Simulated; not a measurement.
Input of the run:

```
crystal:
  lattice:
    - [4.2073943815, 0.0, 0.0]
    - [0.0, 4.2073943815, 0.0]
    - [0.0, 0.0, 4.2073943815]
  atoms:
    - { symbol: Gd, position: [0.0, 0.0, 0.0], spin: 7.0 }
    - { symbol: Si, position: [0.0, 0.5, 0.5] }
    - { symbol: Si, position: [0.5, 0.5, 0.0] }
    - { symbol: Si, position: [0.5, 0.0, 0.5] }
basis:
  ecutwfc: 420
  ecutrho_ratio: 4
kpoints:
  mp_grid: { grid: [4, 4, 4] }
hamiltonian:
  xc: pbe
  hubbard: { sites: [{ species: Gd, l: f, u_eff: 6.0 }] }
scf:
  occupations: { method: gaussian, width: 0.05 }
  lower_state_search: "off"
output:
  forces: true
  stress: true
  eigenvalues: true
  populations: true
  hubbard: { sites: [{ species: Gd, l: f }] }
magnetization:
  spin_polarized: true
checkpoint:
  read: start.run
  write: ck
  compress: false
  write_wavefunctions: false
  write_every: 100000
```

Launched with:
```bash
dft run input.yaml --threads 2 --pin off --max-ram 2662MiB --backend cpu --events-out ev --progress --plain --runs-dir out
```

How will the Gd f shell be filled?

Counting eigenvalues over 0.6 as filled, Gd has 7 filled f states (f⁷), 7 up and 0 down; the eigenvalues sum to 7.0.

The structure was built from a prototype or by substitution, so it need not be a known phase. The k mesh is coarse for this system. Spin-orbit coupling is left out, which matters for Gd. Open shells can settle in several states, and this one need not be the lowest.

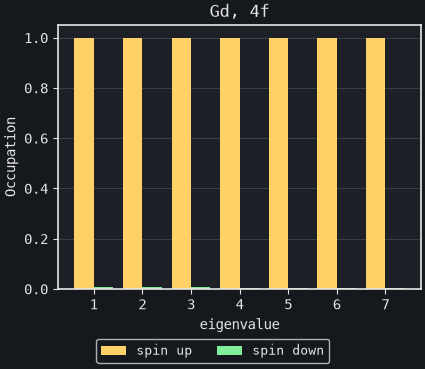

Eigenvalues of the local occupation matrix of the f shell (Löwdin-orthogonalised atomic projectors).

The PBE+U single point behind this (4 atoms in its input) needed 2 s (wall time) on 2 threads of Arm Neoverse V2, with a peak memory of 0.36 GiB. The host was shared, and the program was a development build.
